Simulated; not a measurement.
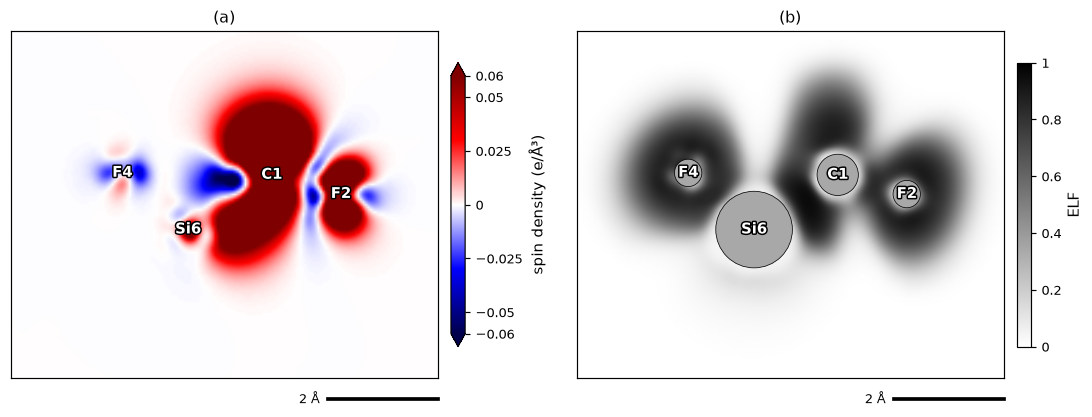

CF₄Si (SMILES F[C+]=[Si-](F)(F)F) (triplet). (a) spin density (α minus β); (b) electron localisation function on the plane of atoms C1, Si6 and F4. Grey discs cover the atomic cores in the ELF map.

Geometry: B3LYP/6-31G*.

These are results of isolated molecule in a Gaussian basis; Kohn-Sham density functional theory, functional PBE0, not measurements.

| atom | x (Å) | y (Å) | z (Å) |
| --- | --- | --- | --- |
| C | -0.2331 | -2.2141 | -2.3647 |
| F | -0.7200 | -1.3776 | -3.2448 |
| F | 1.2154 | -0.8817 | -0.3044 |
| F | 0.7084 | -3.4096 | -0.0967 |
| F | -1.1575 | -1.6568 | 0.2722 |
| Si | 0.1332 | -2.0140 | -0.5883 |

Question: What do the fields say about this system?

Answer: Atoms in the plane: C, F and Si. C–F (1.31 Å): the ELF peaks at about 0.85 between the atoms (a polar covalent bond). Si–F (1.59 Å): the ELF peaks at about 0.85 in the valence shell of F, 0.6 Å from its nucleus, and is about 0.55 at the midpoint. C–Si (1.82 Å): the ELF peaks at about 0.95 between the atoms, as expected for a covalent bond. The ELF also peaks beside F2, F4 and C1, away from the bonds: non-bonding electrons, paired or unpaired. The unpaired spin (2 electrons) lies mostly on C1 (about 1.5), Si6 (about 0.3) and F2 (about 0.2), in electrons by Hirshfeld's partition.

The run behind this (6 atoms in its input) took 50 s (wall time) on one thread of AMD EPYC (Zen 3). Launch command: `dft run input.yaml --threads 1 --pin off --max-ram 2610MiB --events-out events.jsonl --progress --plain --runs-dir runs`. The host was shared with other jobs. The program was a development build.
